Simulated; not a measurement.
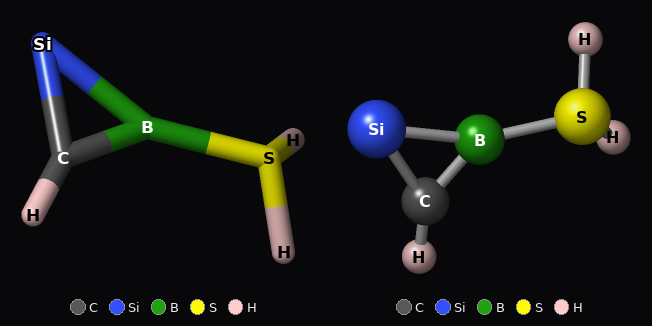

(Drawn from a calculation with the program.)

Two views of one molecule.

Description:

It has 7 atoms: 1 carbon, 3 hydrogen, 1 boron, 1 sulfur and 1 silicon (CH₃BSSi). This geometry has C1 symmetry. Coordination, clear cases only: 1 S trigonal pyramidal.

Timing: the run behind this (7 atoms in its input) needed 12 s of wall time on 2 threads of Intel Xeon Platinum 8488C. The host was shared with other jobs. The program was a development build.
